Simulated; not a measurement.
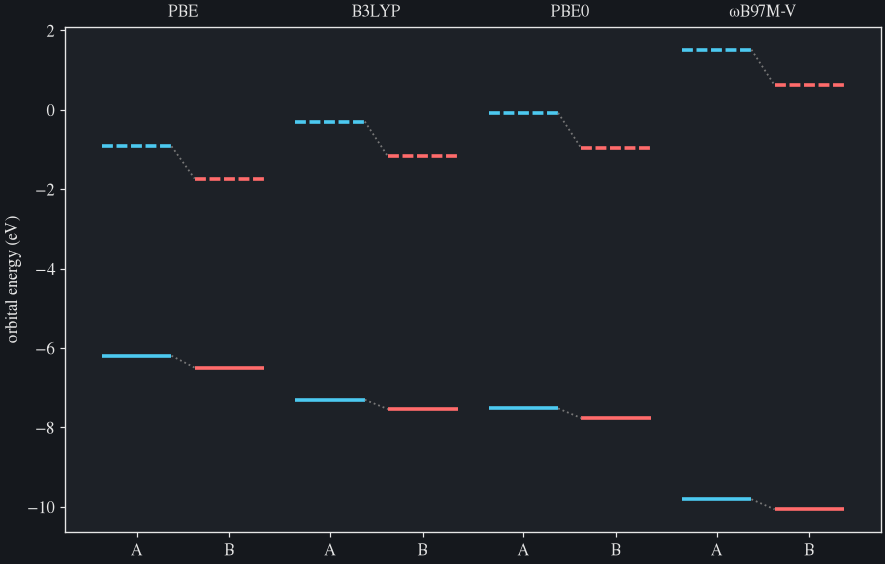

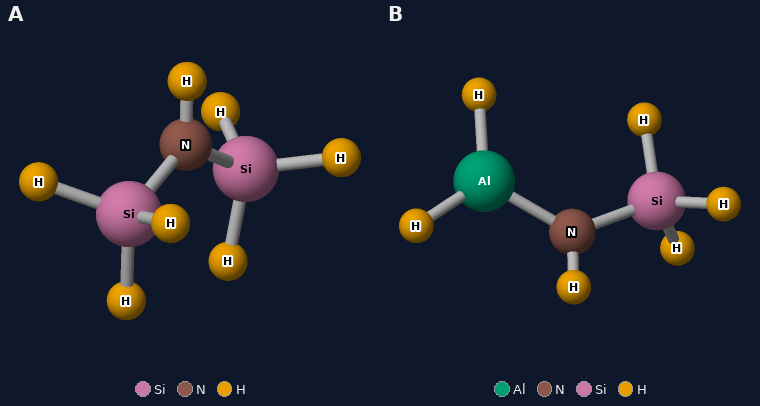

One change: A, Si₂NH₇ (SMILES [SiH3]N[SiH3]), becomes B, AlSiNH₆ (SMILES [AlH2][NH][SiH3]). SiH₃ on N is replaced by AlH₂. HOMO (solid) and LUMO (dashed) computed in def2-TZVPP at PBE0-D4/def2-TZVP geometries, both minima by their frequencies, gas phase. Empty levels above zero depend strongly on the basis.

Q: What does the change do to HOMO and LUMO?

A: PBE: the HOMO falls by 0.30 eV, the LUMO falls by 0.81 eV, and the separation goes from 5.28 to 4.76 eV. B3LYP: the HOMO falls by 0.24 eV, the LUMO falls by 0.88 eV, and the separation goes from 7.01 to 6.37 eV. PBE0: the HOMO falls by 0.24 eV, the LUMO falls by 0.89 eV, and the separation goes from 7.44 to 6.80 eV. ωB97M-V: the HOMO falls by 0.25 eV, the LUMO falls by 0.90 eV, and the separation goes from 11.32 to 10.68 eV.

Q: Do the functionals agree on the effect?

A: They agree on the direction for both levels; the HOMO shift lies between −0.30 and −0.24 eV and the LUMO shift between −0.90 and −0.81 eV, while the separations themselves differ by up to 6.0 eV between functionals.
